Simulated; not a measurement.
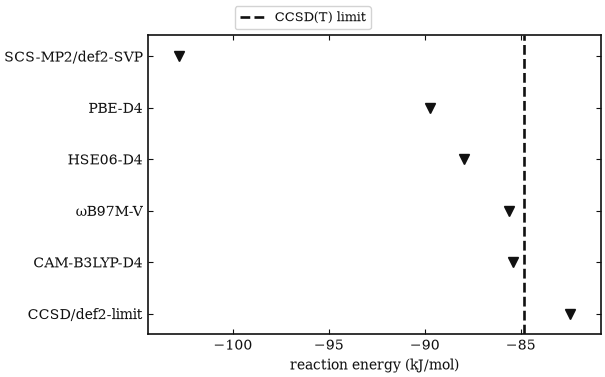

Electronic reaction energy of C₂H₈B₂ (CBBC) + GeSiNH₇ (N[SiH2][GeH3]) → CH₇B₂N (CBBN) + CH₈GeSi (C[SiH2][GeH3]) (SMILES in brackets) at several levels (functionals in def2-TZVPP unless a basis is named), isolated molecules at PBE0-D4 triple-zeta geometries, minima by their frequencies, no zero-point or thermal terms. The line is frozen-core CCSD(T) at the basis limit (MP2 extrapolated from triple and quadruple zeta, plus CCSD(T) less MP2 in a smaller set). The distance of SCS-MP2/def2-SVP to the limit includes basis error.

> Which level comes closest to the line (CCSD(T) limit), and which misses most?

Closest CAM-B3LYP-D4 (−85.4 kJ/mol), against −84.8 kJ/mol; farthest SCS-MP2/def2-SVP (−102.8 kJ/mol).

> Give the values.

```tsv
level	kJ/mol	less CCSD(T) limit
SCS-MP2/def2-SVP	−102.8	−18.0
PBE-D4	−89.7	−4.9
HSE06-D4	−88.0	−3.1
ωB97M-V	−85.6	−0.8
CAM-B3LYP-D4	−85.4	−0.6
CCSD/def2-limit	−82.4	2.4
CCSD(T) limit	−84.8	0.0
```

Known limits of this run: no scalar relativity up to krypton; outer-core shells are correlated without core-valence functions, which makes the correlated values less sure; one conformer of each flexible molecule.
